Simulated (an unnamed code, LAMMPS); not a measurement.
# Charge trapping in a frame of amorphous poly(p-phenylene) (as short chains C38H30) from 300 K (204 atoms), part 2 of 4

Aim: add and remove one electron in a frame of amorphous poly(p-phenylene) (as short chains C38H30) from 300 K (204 atoms), with atoms held and relaxed, and read trapping energy and localisation.

unnamed code; Kohn-Sham DFT, PBE+D4, PAW (set soft_2), plane waves.

The cell: 114 C and 90 H. The network of contacts between molecules at the start is that of the classical potential that made the cell. The Brillouin zone is sampled at Γ only, in a cell whose shortest periodic width is 13 Å.

So far. Step 2 (Single point at the start): The r.m.s. force at the start is 0.92 eV/Å. Step 3 (Relaxation): The relaxation converged after 30 steps, 8.31 eV below its start, with a largest force component of 0.026 eV/Å.

**4. Single point at the relaxed geometry**

One more single point at the end of the walk gives the fuller output and checks the residual forces.

input.yaml reads:

```yaml
crystal:
  lattice:
    - [13.09353, 0.0, 0.0]
    - [0.0, 13.09353, 0.0]
    - [0.0, 0.0, 13.09353]
  atoms:
    - { symbol: C, position: [0.04873, 0.15656, 0.48681] }
    - { symbol: C, position: [0.0776, 0.05054, 0.45426] }
    - { symbol: C, position: [0.09899, 0.97342, 0.52509] }
    - { symbol: C, position: [0.12071, 0.87416, 0.49354] }
    - { symbol: C, position: [0.12331, 0.84827, 0.38966] }
    - { symbol: C, position: [0.10335, 0.92624, 0.31865] }
    [... 192 atom lines left out ...]
    - { symbol: H, position: [0.53073, 0.55172, 0.59474] }
    - { symbol: H, position: [0.64475, 0.85172, 0.66222] }
    - { symbol: H, position: [0.60847, 0.90597, 0.48694] }
    - { symbol: H, position: [0.6706, 0.72127, 0.78453] }
    - { symbol: H, position: [0.55298, 0.65555, 0.79646] }
    - { symbol: H, position: [0.66137, 0.591, 0.74695] }
kpoints:
  mp_grid: { grid: [1, 1, 1] }
hamiltonian:
  xc: pbe
  dispersion: d4
scf:
  occupations: { method: gaussian, width: 0.05 }
output:
  forces: true
  stress: true
  populations: intrinsic
  dos:
    method: { smearing: { sigma: 0.15 } }
    de: 0.1
    projected: { site_lists: { C: [C], H: [H] } }
  eigenvalues: true
  write_density: true
  write_potential: true
  volumetric_format: npy
  elf: true
```

Started as:

```bash
$ dft run input.yaml --threads 4 --pin off --max-ram 8192MiB --backend cpu --events-out ev --progress --plain --runs-dir out
```

Numbers of over 12 decimals in the logs are rounded to 6 here.

The program printed:

```text
[...]
Crystal: 204 atoms, lattice volume = 2244.762 Å³
Basis set: ecut = 420 eV, 43819 PW (Γ), exchange–correlation on 180×180×180 points (8 copies of the dense FFT grid, shifted against one another)
Bands: 477, of which v1, the nominal top of the filled ones, is band 273 counted from 1 (272 counted from 0)
Symmetry: 1 space group operations
[...]
k-points: 1
[...]
SCF iter   1: F=—  HF=-30053.512763 eV  |F-HF|=—  |Δ(HF+E_count)|=         —  Δρ=3.27e-3  dr2=4.06e-1  ethr=1.77e-3  ⟨swp⟩=5.0  Hψ=1951  notcnv=0  defer=173
[...]
SCF iter   9: F=-30053.488387 eV  HF=-30053.488387 eV  |F-HF|=2.75e-8  |Δ(HF+E_count)|=   5.85e-8  Δρ=1.57e-6  dr2=9.86e-8  ethr=1.83e-11  ⟨swp⟩=21.0  Hψ=4609  notcnv=0
SCF 1 converged in 9 iterations: F = -30053.488387 eV  dr2 = 9.86e-8
[...]
WARN: The input density's exchange-correlation potential varies sharply where the density is thin. Do not read a vacuum level from v_tot or v_xc, or from such a field of the output density. On a cell that repeats whose density bears no net charge and no dipole along the vacuum's axis use v_es (v_loc + v_h of the components); [...]
SCF converged after 9 iterations
Free energy (F): -30053.488387 eV
[...]
Internal energy: -30053.488387 eV  (E = F + TS)
E sigma→0 (E₀):  -30053.488387 eV
Fermi energy:    1.671304 eV
[...]
--- Forces (eV/Å), atoms counted from 1 ---
  atom   1  C      0.00200581    -0.01503843    -0.00517913
  atom   2  C      0.00002978     0.00394756     0.00245282
  atom   3  C      0.00322717     0.00095544    -0.00649457
  atom   4  C     -0.00544241    -0.00111881     0.00684486
  atom   5  C      0.00055125     0.00467795    -0.00359026
  atom   6  C      0.00302175     0.00368678     0.00568525
  atom   7  C     -0.00662436    -0.00556551     0.00515958
  atom   8  C      0.00038176    -0.00010117    -0.00099664
  atom   9  C     -0.00347866    -0.00260711     0.00074606
  atom  10  C      0.00247959    -0.00032085    -0.00338457
  atom  11  C     -0.00273290     0.00477847     0.00526696
  atom  12  C     -0.00111448    -0.00324818    -0.00037481
  atom  13  C      0.00198539    -0.00410036     0.00007221
  atom  14  C      0.00208642    -0.00128880     0.00330046
[...]
atom 203  H      0.00697017    -0.00182305    -0.00294520
  atom 204  H     -0.00437562     0.00598219     0.00762975
  max |Σ_I F_I| component: 1.01e-4 eV/Å
--- Stress (GPa, compression-positive) ---
       -0.174462       0.008777       0.005542
        0.008777      -0.183774      -0.065501
        0.005543      -0.065502      -0.174974
  P = ⅓ Tr σ = -0.1777 GPa (-1.777 kbar)
--- Band table (eV) ---
[...]
--- intrinsic populations: 204 sites ---
  site symbol       q [e]
     0      C      4.5102
     1      C      3.9693
     2      C      4.1810
[...]
203      H      0.8164
  spilling = 0.000000 (of n_electrons = 546.000000)
```

The job ended after 36 s (4 threads of Intel Xeon Platinum 8375C at 2.90GHz (Ice Lake), shared host; peak memory 3 GiB; 2.2 min of CPU time).

The program notes that the exchange-correlation potential is rough where the density is thin.

Read from the output:

```yaml
free_energy: -30053.4884 eV
free_energy_per_atom: -147.3210 eV/atom
scf_cycles: 9
pressure: -0.1777 GPa
r_m_s_force_component: 0.00348 eV/Å
longest_force: 0.03015 eV/Å
fermi_energy: 1.671 eV
spacing_of_highest_filled_and_lowest_empty_level: 2.374 eV
```

Intrinsic-atomic-orbital charges by element and coordination:

```csv
element,coordination,atoms,mean charge (e),spread,least,most
C,all,114,-0.139,0.122,-0.531,0.0307
C,3,108,-0.118,0.085,-0.196,0.0307
C,4,6,-0.522,0.0081,-0.531,-0.510
H,all,90,0.176,0.0065,0.161,0.194
```

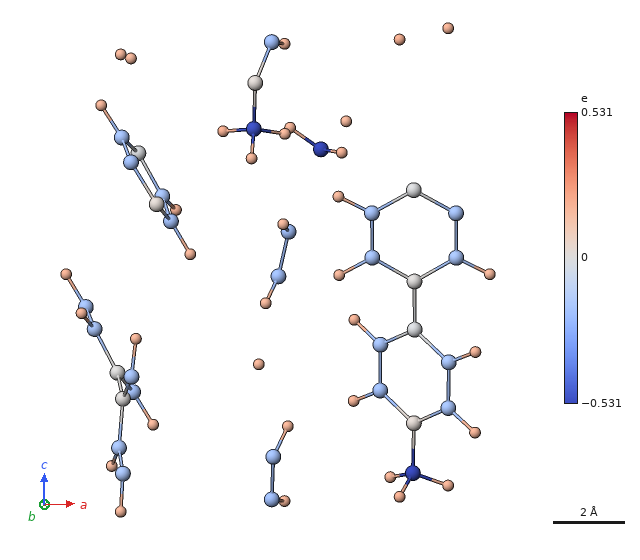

Atoms coloured by intrinsic-atomic-orbital charge. Drawn is a slice 4 Å thick, seen along the normal of the ac plane. Bonds to atoms that aren't drawn are left out.

Density of states as counts of states in windows of 1 eV (from the Fermi level), total and the larger projections:

```csv
from (eV),to (eV),total,C p,H s
-10,-9,15.4,11.2,3.0
-9,-8,21.5,16.0,2.9
-8,-7,48.3,34.6,8.9
-7,-6,77.0,57.0,16.1
-6,-5,53.7,44.5,8.1
-5,-4,60.3,48.9,10.7
-4,-3,19.8,17.4,2.2
-3,-2,45.8,45.2,0.4
-2,-1,12.7,12.4,0.2
-1,0,0.0,0.0,0.0
0,1,0.2,0.2,0.0
1,2,14.7,13.8,0.2
2,3,42.7,37.9,1.3
3,4,26.1,12.8,5.2
4,5,30.0,7.0,8.2
```

Between -19 and -10 eV lie 191 more states.

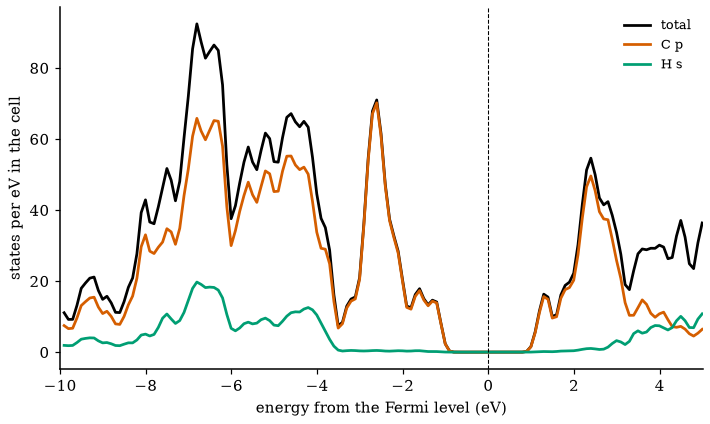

Total and projected density of states, with the broadening of the input.

The levels nearest the highest filled one (over half full), pooled over k-points and spins:

```csv
level less the highest filled one (eV),occupation
-0.622,2
-0.452,2
-0.427,2
-0.251,2
-0.083,2
0,2
2.37,0
2.53,0
2.57,0
2.86,0
2.93,0
3.06,0
```

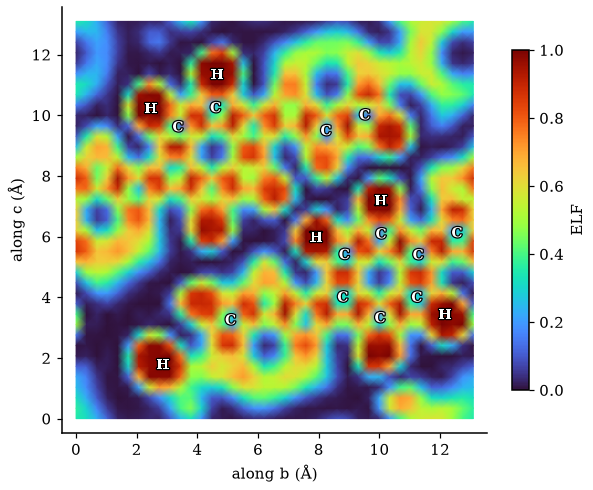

ELF in the bc plane at fractional x = 0.198, with atoms of C and H within 0.2 Å of it. It is the smooth field of the valence electrons, not physical close to the nuclei. The map starts off the cell's origin, so that atoms lie inside it.

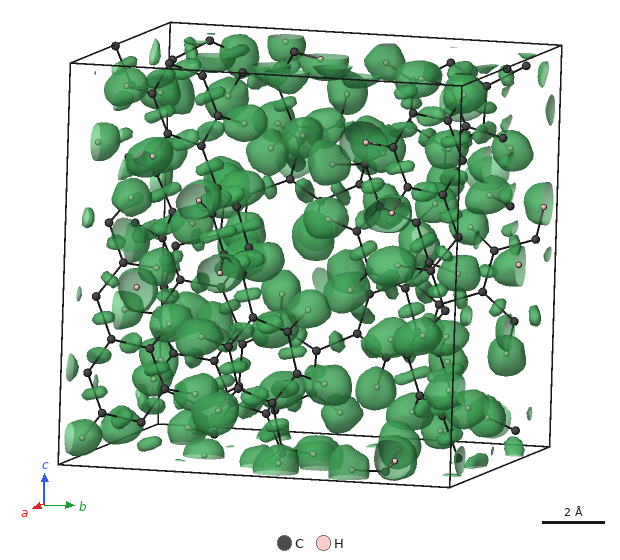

Surface of ELF = 0.85. Bonds to atoms that aren't drawn are left out.

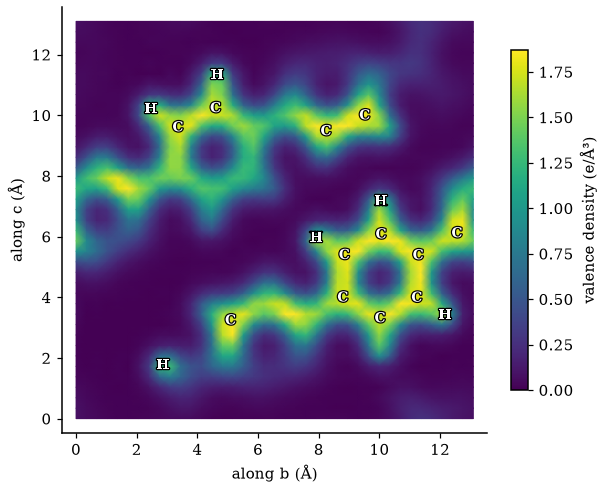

Valence density in the bc plane at fractional x = 0.198, with atoms of C and H within 0.2 Å of it. It is the smooth field of the valence electrons, not physical close to the nuclei. The map starts off the cell's origin, so that atoms lie inside it.

Between filled and empty levels lie 2.37 eV (at Γ alone); a semilocal functional tends to put such gaps too low. It is the spacing of short capped chains, not of the long polymer. In a disordered cell it changes from sample to sample, and tail or defect levels can set it. Mean intrinsic-atomic-orbital charges: C -0.14, H +0.18 e. The largest share in the top eV of filled states is C p (98 % of the projected weight), and in the lowest eV of empty states C p (98 % of the projected weight).

**5. An extra electron, atoms held**

The electron count changes by one with the atoms held: a vertical process, on a uniform background, with spin and a narrow Fermi–Dirac smearing. Its energy against the neutral cell hangs on the program's zero of potential.

input.yaml reads:

```yaml
crystal:
  lattice:
    - [13.09353, 0.0, 0.0]
    - [0.0, 13.09353, 0.0]
    - [0.0, 0.0, 13.09353]
  atoms:
    [... the 204 atom lines of step 4 ...]
total_charge: -1
kpoints:
  mp_grid: { grid: [1, 1, 1] }
hamiltonian:
  xc: pbe
  dispersion: d4
scf:
  occupations: { method: fermi_dirac, width: 0.01 }
  lower_state_search: "off"
output:
  forces: true
  stress: true
  populations: true
  dos:
    method: { smearing: { sigma: 0.15 } }
    de: 0.1
    projected: { site_lists: { C: [C], H: [H] } }
  eigenvalues: true
  write_density: true
  write_potential: true
  volumetric_format: npy
magnetization:
  spin_polarized: true
  initial_magnetization: 1
```

The program printed:

```text
[...]
Crystal: 204 atoms, lattice volume = 2244.762 Å³
Basis set: ecut = 420 eV, 43819 PW (Γ), exchange–correlation on 180×180×180 points (8 copies of the dense FFT grid, shifted against one another)
Bands: 478, of which v1, the nominal top of the filled ones, is band 274 counted from 1 (273 counted from 0)
Symmetry: 1 space group operations
[...]
k-points: 1
[...]
Starting moments: Σ|m| = 1 μB on 204 of 204 sites
[...]
SCF iter   1: F=—  HF=-30161.919685 eV  |F-HF|=—  |Δ(HF+E_count)|=         —  Δρ=5.60e-2 (↑5.58e-2 ↓5.60e-2)  dr2=3.04e2  dr2_m=2.25e-2  M=1.000 μB ∫|m|=1.016 μB  β_m=1.00  ethr=3.10e-3  ⟨swp⟩=5.0  Hψ=3866  notcnv=0  defer=316
[...]
spin=Collinear: Resta preconditioning applied to the charge; magnetization (m = ρ↑ − ρ↓) channel mixes plain (no charge-response kernel on spin).
SCF iter   2: F=—  HF=-30094.360424 eV  |F-HF|=—  |Δ(HF+E_count)|=         —  Δρ=3.64e-2 (↑3.64e-2 ↓3.64e-2)  dr2=1.21e2  dr2_m=2.39e-2  M=0.673 μB ∫|m|=0.834 μB  β_m=0.30  ethr=3.10e-3  ⟨swp⟩=2.0  Hψ=1659  notcnv=0  defer=394
[...]
SCF iter  10: F=—  HF=-30050.652765 eV  |F-HF|=—  |Δ(HF+E_count)|=   2.54e-2  Δρ=1.35e-3 (↑1.35e-3 ↓7.02e-4)  dr2=4.58e-1  dr2_m=4.35e-3  M=0.346 μB ∫|m|=0.490 μB  β_m=0.30  ethr=7.66e-6  ⟨swp⟩=8.0  Hψ=900  notcnv=0  defer=391
[...]
spin-set hold released at iteration 10 (site moments contracting): the magnetisation degrees of freedom join the quasi-Newton model from the next iteration; the mixer history was flushed
SCF iter  11: F=—  HF=-30050.682576 eV  |F-HF|=—  |Δ(HF+E_count)|=   2.98e-2  Δρ=1.45e-3 (↑1.45e-3 ↓4.88e-4)  dr2=3.43e-1  dr2_m=8.26e-3  M=0.910 μB ∫|m|=1.007 μB  β_m=0.24  ethr=7.66e-6  ⟨swp⟩=10.0  Hψ=1370  notcnv=0  defer=390
SCF iter  12: F=—  HF=-30050.655044 eV  |F-HF|=—  |Δ(HF+E_count)|=   2.75e-2  Δρ=1.09e-3 (↑1.09e-3 ↓3.55e-4)  dr2=2.22e-1  dr2_m=4.20e-3  M=0.913 μB ∫|m|=1.002 μB  β_m=0.15  ethr=7.66e-6  ⟨swp⟩=7.5  Hψ=1140  notcnv=0  defer=390
[...]
SCF iter  27: F=-30050.637494 eV  HF=-30050.637494 eV  |F-HF|=1.76e-9  |Δ(HF+E_count)|=   1.20e-9  Δρ=2.30e-7 (↑2.30e-7 ↓1.66e-7)  dr2=2.77e-9  dr2_m=6.75e-10  M=0.975 μB ∫|m|=1.121 μB  β_m=0.51  ethr=9.72e-12  ⟨swp⟩=5.0  Hψ=3615  notcnv=0
SCF iter  28: F=-30050.637494 eV  HF=-30050.637494 eV  |F-HF|=1.44e-9  |Δ(HF+E_count)|=  7.17e-10  Δρ=1.60e-7 (↑1.60e-7 ↓8.38e-8)  dr2=1.88e-9  dr2_m=2.56e-10  M=0.975 μB ∫|m|=1.121 μB  ethr=1.00e-12  ⟨swp⟩=5.0  Hψ=3610  notcnv=0
SCF 1 converged in 28 iterations: F = -30050.637494 eV  dr2 = 1.88e-9
[...]
SCF converged after 28 iterations
Magnetization: 0.9755 μB (273.9877 up, 273.0123 down)
Absolute magnetization: 1.1208 μB (∫|ρ↑−ρ↓|, with the PAW one-centre terms)
[...]
Per-site moments (μB) at R_I (Å): [(-4.84758957997354e-5, 0.452246), (0.00359688, 0.577232), (-0.000486926, 0.450281), (0.00142253, 0.449349), (0.000278677, 0.578398), [...]
Free energy (F): -30050.637494 eV
[...]
Internal energy: -30050.624683 eV  (E = F + TS)
E sigma→0 (E₀):  -30050.631088 eV
Entropy (-TS):   -0.012811 eV (-0.063 meV/atom)
Fermi energy:    3.013889 eV
[...]
Σ components = -30050.637494   (vs F -30050.637494, Δ=0.00e0)
--- Forces (eV/Å), atoms counted from 1 ---
  atom   1  C      0.01235462    -0.00134726    -0.00801427
  atom   2  C      0.00423994     0.00461793     0.02087609
  atom   3  C     -0.00995642     0.00963674    -0.01049957
  atom   4  C     -0.01725662     0.01493333     0.04565068
[...]
atom 204  H     -0.00385699     0.00105779     0.00740737
  max |Σ_I F_I| component: 9.38e-6 eV/Å
--- Stress (GPa, compression-positive) ---
       -0.225143      -0.013818      -0.003499
       -0.013818      -0.213497      -0.099966
       -0.003499      -0.099968      -0.187675
  P = ⅓ Tr σ = -0.2088 GPa (-2.088 kbar)
--- Band table (eV) ---
[...]
--- Löwdin populations: 204 sites ---
  site symbol       q [e]    m [muB]
     0      C      4.4510    -0.0003
     1      C      3.9375     0.0096
     2      C      4.1359    -0.0023
[...]
203      H      0.8039     0.0006
  spilling = 0.011719 (of n_electrons = 547.000000)
```

The job ended after 1.8 min (4 threads; peak memory 5.4 GiB).

An extra electron, atoms held: the energy stands 2.85 eV above that of the reference, with a moment of 0.98 μB.

The levels nearest the highest filled one (over half full), pooled over k-points and spins:

```csv
level less the highest filled one (eV),occupation
-2.55,1
-2.51,1
-2.48,1
0,0.764
0.0275,0.172
0.0408,0.052
0.0579,0.01
0.072,0.002
```

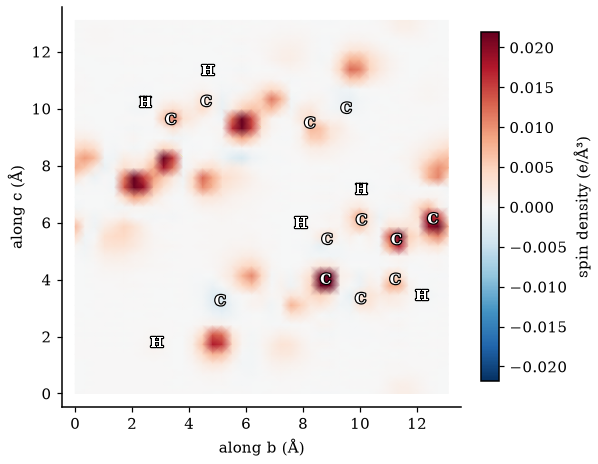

Spin density in the bc plane at fractional x = 0.198, with atoms of C and H within 0.2 Å of it. The map starts off the cell's origin, so that atoms lie inside it.

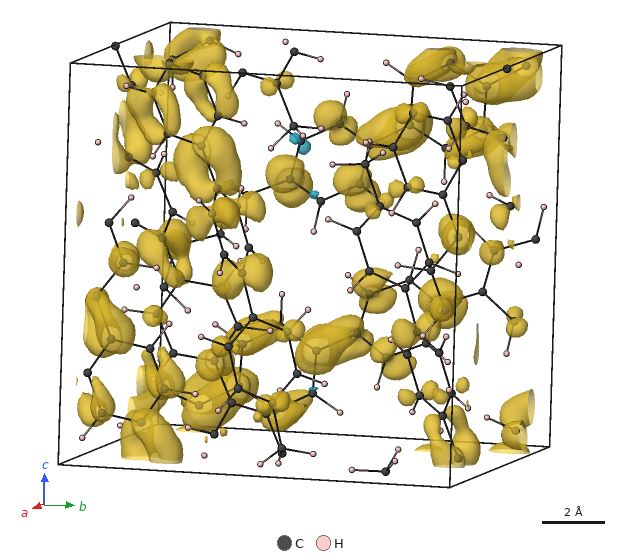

Surfaces of spin density = ±0.0034 e/Å³, which hold about 50 % of the integral of its size. The two colours are the two signs. Bonds to atoms that aren't drawn are left out.

(Continued in part 3 of 4.)

[Logs are printed without paths, hosts, clocks, repeated set-up lines and the standing remarks that a program may print on its own settings, such as how far it seeks lower states.]

[Hosts, paths, dates, database ids (printed as entryN), source tags and the programs' standing remarks are cut or masked in the printed files.]
